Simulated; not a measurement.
# Reading g(r): 79SiO₂–21Al₂O₃ (mol %) glass

A 79SiO₂–21Al₂O₃ (mol %) glass at 2.50 g/cm³. 96 atoms were melted at 5000 K with the pair potential of Pedone and co-workers (2006) and cooled to 300 K at 50 K/ps. After that cell and atoms were relaxed with PBE, which took the density from 2.41 to 2.50 g/cm³. g(r) compares the number of pairs at each distance with that of a uniform spread of atoms; distances are smeared by 0.07 Å.

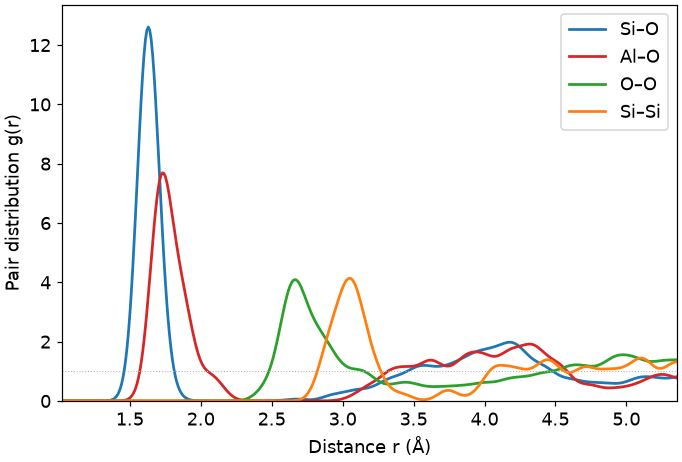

## Exercises

1. Which pair of atoms stands closest, and where is its first peak?
2. How many O neighbours has a Si atom, and does the number depend on a cutoff?

## Answers

1. Si–O, at 1.63 Å.
2. The Si–O bonds average 1.64 Å, with a spread of 0.04 Å, and no Si–O pair lies between 1.80 and 2.66 Å, so neighbours can be counted without a choice of cutoff: every Si atom has four.

Unless a measurement is named, the values are calculated.

Cost of the run (cell relaxation, PBE, Al6Si11O31, 96 atoms, k-mesh 1×1×1, cutoff 420 eV): 59 s of wall time on 4 threads of AMD EPYC 9B45 (Zen 5), shared host.
